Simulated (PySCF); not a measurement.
## Electronic structure of C$_{4}$H$_{9}$NO$_{2}$Si (SMILES CO[SiH2]/N=C(/C)C=O) in real space

Input file:

```
{"job": {"kind": "nmr", "xc": "PBE0", "basis": "pcSseg-1"}, "charge": 0, "multiplicity": 1}
C      3.089608     0.318310     0.679554
O      2.427954    -0.475641    -0.255181
Si     0.931017    -1.101430    -0.198686
N     -0.158618     0.243852    -0.006766
C     -1.399151     0.253558    -0.208072
C     -2.235372     1.479572    -0.037329
C     -2.103049    -0.993656    -0.635878
O     -1.530856    -2.048660    -0.713466
H      4.027765     0.656121     0.235806
H      3.308966    -0.256701     1.583352
H      2.484330     1.184746     0.954414
H      0.949952    -1.732784    -1.503956
H      0.729386    -1.960318     0.968229
H     -3.023707     1.295705     0.691267
H     -1.619333     2.309753     0.294102
H     -2.708151     1.734522    -0.984995
H     -3.177738    -0.894919    -0.872306
```

Launched as:

```sh
OMP_NUM_THREADS=1 python probes_run.py task.json out
```

Geometry: GFN2-xTB.

These are results of PBE0/pcSseg-1, SCF density, gas phase, non-relativistic in PySCF 2.14.0, not measurements.

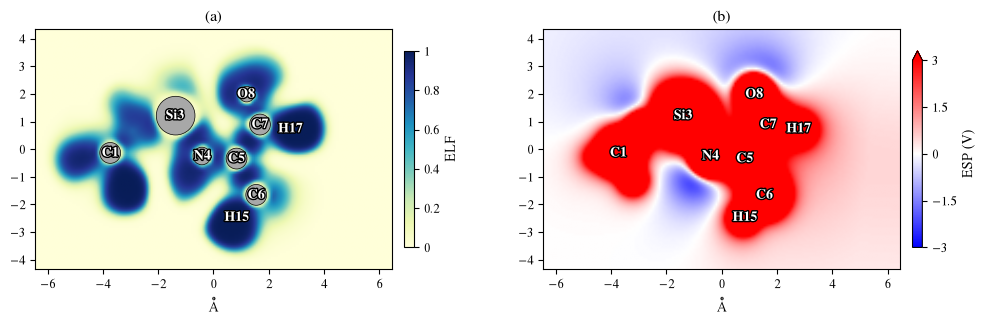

Figure 1. (a) ELF; (b) molecular electrostatic potential on the plane of atoms N4, C5 and C6. Grey discs cover the atomic cores in the ELF map.

What does the map show?

Answer. The plane passes through C, Si, N, O and H nuclei.
C–O (1.20 Å): the ELF peaks at about 0.85 between the atoms: a short, multiple covalent bond.
C–N (1.26 Å): the ELF peaks at about 0.90 between the atoms; a multiple bond.
C–C (1.49 Å): the ELF peaks at about 0.95 between the atoms (a shared electron pair).
Si–N (1.74 Å): the ELF peaks at about 0.95 between the atoms, as expected for a shared but strongly polarised pair.
C–H (1.09 Å): the ELF climbs to about 1 towards the hydrogen, as it does in any bond to H; an ordinary covalent bond to hydrogen.
The ELF also peaks beside N4 and O8, away from the bonds: lone-pair regions.
In this plane, outside the dense part of the molecule, the potential is most negative (−2.1 V) near N4.

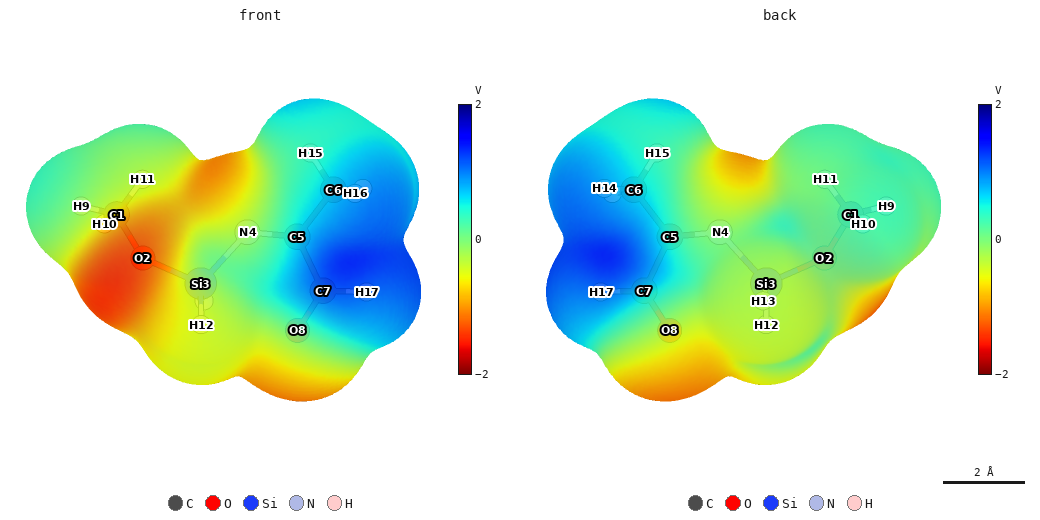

Figure 2. The electrostatic potential painted on the density surface at 0.001 e/bohr³, seen from the front and from behind; the colour scale runs from red (negative) to blue (positive).

Describe the electrostatic potential map.

Answer. The most negative region (about −1.5 V) lies over O2, the most positive (about +1.3 V) over C7 and H14. O2 is a likely acceptor of a hydrogen bond.

Run time: the PBE0/pcSseg-1 NMR shielding run behind this (17 atoms in its input) took 73 s of wall time on one thread of Arm Neoverse N1, with a peak memory of 0.84 GiB. The host was shared with other jobs, which can slow a run.
